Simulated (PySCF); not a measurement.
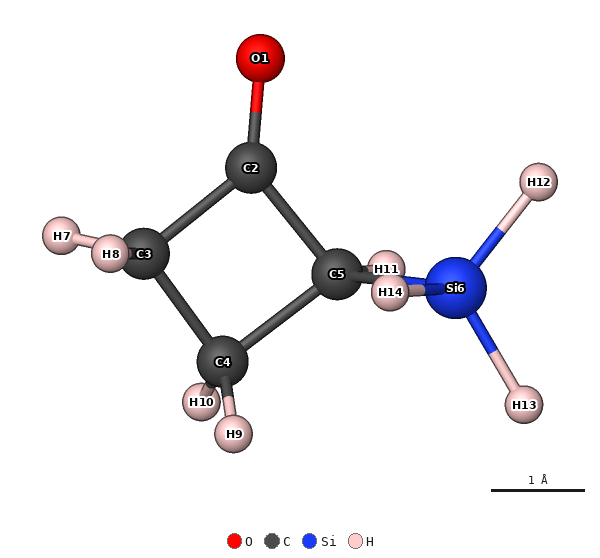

Figure 1. The starting structure (ball-and-stick view, seen at a tilt; atoms are numbered from 1 in the order of the input). Bond lengths as drawn: C–C 1.50 to 1.56 Å, C–H 1.08 to 1.12 Å, C–O 1.19 Å, C–Si 1.91 Å and H–Si 1.45 to 1.48 Å.

**Run report: C₄H₈OSi, geometry relaxation**

- system: C₄H₈OSi
- method: PBE0-D3(BJ)/def2-SVP geometry optimisation, gas phase (PySCF 2.14.0)

It belongs to a series of runs on one base structure; here: constitutional isomer.

### Input file
```
{"job": {"xc": "PBE0", "basis": "def2-SVP", "d3": "d3bj", "grid": 1, "shake": 0.01, "kind": "geom"}, "charge": 0, "multiplicity": 1}
O      0.587160     1.688370     1.484880
C      0.595840     0.764190     0.740940
C      1.630070     0.214550    -0.209920
C      0.774580    -1.000590    -0.431270
C     -0.367150    -0.332900     0.397930
Si    -1.867260     0.338170    -0.576050
H      2.627140     0.020680     0.258820
H      1.819280     0.847560    -1.084500
H      0.483890    -1.197930    -1.447300
H      1.126010    -1.918770     0.030110
H     -0.727550    -0.888650     1.282820
H     -2.657530     1.183930     0.307470
H     -2.653580    -0.818370    -1.046250
H     -1.378050     1.084680    -1.720390
```

The first line tells a small driver script what to run in PySCF; the rest is the geometry in Å.

Launch command:
```bash
OMP_NUM_THREADS=1 python <driver script> task.json out
```

### What the program printed
```
step   0  E = -521.27800895  max force = 0.036734
step   1  E = -521.28269391  max force = 0.003847
step   2  E = -521.28278081  max force = 0.000819
step   3  E = -521.28279191  max force = 0.000248
optimisation converged
```

### Trajectory as extended XYZ (Å, eV, eV/Å), 4 frames, from step=0 to step=3
```
14
Properties=species:S:1:pos:R:3:forces:R:3 step=0 energy=-14184.69713
O     0.5872    1.6884    1.4849   -0.1758   0.7978   0.7322
C     0.5958    0.7642    0.7409    0.3977  -0.2104  -0.4094
C     1.6301    0.2145   -0.2099    1.8889   0.2923   0.2648
C     0.7746   -1.0006   -0.4313   -1.2446  -0.1147   0.3571
C    -0.3671   -0.3329    0.3979   -0.5546  -0.3289   0.1264
Si   -1.8673    0.3382   -0.5760    0.4848  -0.8672   0.5923
H     2.6271    0.0207    0.2588   -0.4521   0.2028  -0.1582
H     1.8193    0.8476   -1.0845   -0.0655   0.1371  -0.1749
H     0.4839   -1.1979   -1.4473   -0.0108  -0.2909  -0.8901
H     1.1260   -1.9188    0.0301    0.2687  -0.3261   0.1208
H    -0.7276   -0.8887    1.2828   -0.1158   0.0435  -0.0829
H    -2.6575    1.1839    0.3075   -0.4227   0.4139   0.3412
H    -2.6536   -0.8184   -1.0462   -0.2660  -0.2215  -0.1549
H    -1.3780    1.0847   -1.7204    0.2677   0.4722  -0.6645
14
Properties=species:S:1:pos:R:3:forces:R:3 step=1 energy=-14184.82461
O     0.7316    1.9096    1.7120    0.0217  -0.1431  -0.1208
C     0.7410    1.0011    0.9320   -0.0376   0.1978   0.1480
C     1.7694    0.4630   -0.0559   -0.0992  -0.0467   0.0059
C     0.8449   -0.7558   -0.2825   -0.0333  -0.0170  -0.0424
C    -0.2587   -0.0964    0.5941   -0.0540  -0.0685  -0.0181
Si   -1.8024    0.5124   -0.3223    0.0715   0.1408  -0.0660
H     2.7621    0.2741    0.3734    0.0863  -0.0164   0.0365
H     1.8920    1.1203   -0.9294    0.0037   0.0460  -0.0495
H     0.5718   -0.9542   -1.3306    0.0259   0.0089   0.0402
H     1.2354   -1.6855    0.1536    0.0072  -0.0049  -0.0118
H    -0.5928   -0.6636    1.4791    0.0069  -0.0176   0.0208
H    -2.6381    1.3745    0.5627    0.0067  -0.0133   0.0110
H    -2.6214   -0.6389   -0.8084    0.0435  -0.0356   0.0169
H    -1.3449    1.3099   -1.5067   -0.0492  -0.0304   0.0292
14
Properties=species:S:1:pos:R:3:forces:R:3 step=2 energy=-14184.82697
O     0.7342    1.9058    1.7156   -0.0041  -0.0285  -0.0200
C     0.7397    1.0002    0.9348    0.0151   0.0396   0.0403
C     1.7672    0.4618   -0.0545    0.0092  -0.0120  -0.0107
C     0.8420   -0.7556   -0.2849   -0.0098   0.0104   0.0019
C    -0.2607   -0.0965    0.5931   -0.0137  -0.0371   0.0119
Si   -1.7986    0.5197   -0.3241    0.0089   0.0421  -0.0188
H     2.7625    0.2702    0.3754   -0.0062   0.0057  -0.0053
H     1.8907    1.1229   -0.9275    0.0036   0.0018   0.0008
H     0.5716   -0.9500   -1.3330    0.0018   0.0009   0.0000
H     1.2323   -1.6872    0.1475    0.0014   0.0002  -0.0040
H    -0.5956   -0.6665    1.4769   -0.0058   0.0015  -0.0071
H    -2.6377    1.3731    0.5657    0.0008  -0.0056   0.0051
H    -2.6027   -0.6446   -0.8040    0.0107  -0.0149   0.0000
H    -1.3553    1.3172   -1.5102   -0.0120  -0.0040   0.0059
14
Properties=species:S:1:pos:R:3:forces:R:3 step=3 energy=-14184.82728
O     0.7357    1.9006    1.7223    0.0053   0.0051   0.0090
C     0.7410    0.9979    0.9389   -0.0052  -0.0128  -0.0074
C     1.7671    0.4617   -0.0541    0.0076   0.0023  -0.0023
C     0.8407   -0.7542   -0.2868   -0.0014   0.0087  -0.0007
C    -0.2612   -0.0971    0.5930    0.0122  -0.0010   0.0122
Si   -1.7971    0.5234   -0.3248   -0.0052  -0.0035   0.0025
H     2.7628    0.2686    0.3739   -0.0028   0.0012  -0.0034
H     1.8903    1.1253   -0.9255   -0.0006  -0.0012   0.0068
H     0.5700   -0.9453   -1.3354   -0.0013  -0.0022  -0.0064
H     1.2307   -1.6875    0.1422    0.0012   0.0005  -0.0013
H    -0.5983   -0.6696    1.4743   -0.0103   0.0002  -0.0064
H    -2.6395    1.3698    0.5684   -0.0018  -0.0028   0.0016
H    -2.5926   -0.6470   -0.8055    0.0008   0.0006  -0.0040
H    -1.3598    1.3239   -1.5098    0.0015   0.0048  -0.0002
```

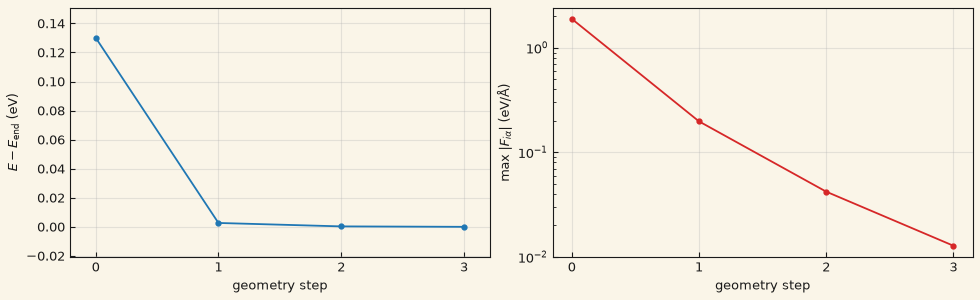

Figure 2. Progress of the relaxation, step by step (steps are counted from 0).

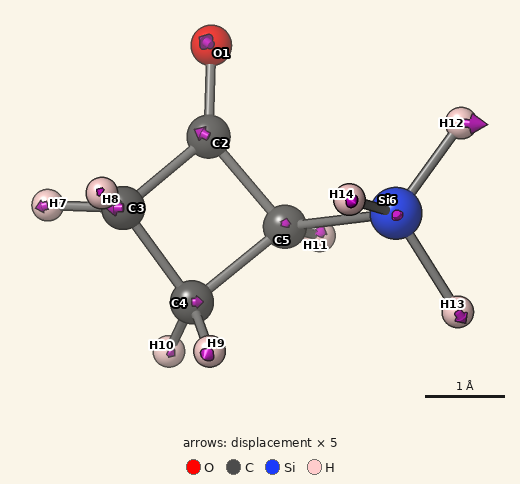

Figure 3. The starting structure with the displacements as pink arrows, magnified 5 times (ball-and-stick view, seen at a tilt). The two geometries are laid on each other by the best rigid fit. After 3 geometry steps the energy has fallen by 0.130 eV. The largest force component goes from 1.9 to 0.013 eV/Å. H12 moves most after the best rigid fit: 0.073 Å. By element the largest moves are H 0.073 Å, O 0.053 Å, C 0.051 Å, Si 0.028 Å. Among the contacts that change: Si6–H14 1.451 → 1.495 Å, C3–C4 1.502 → 1.546 Å, Si6–H12 1.456 → 1.491 Å, C2–C5 1.500 → 1.524 Å. Among the angles that change: C5–C4–H9 112.5° → 116.0°, C2–C5–Si6 111.3° → 114.1°, C3–C4–H10 115.9° → 113.4°. (Atoms are counted from 1 in the order of the input.)

### Key numbers

- outcome: converged
- total energy: −521.282792 hartree
- dipole moment: 2.70 D
- point group: C1
- hardware: 1 CPU thread, shared host
- wall time: 38 s
- peak memory: 0.51 GiB

Hardware: one thread of Arm Neoverse N1. The machine was shared with other jobs.
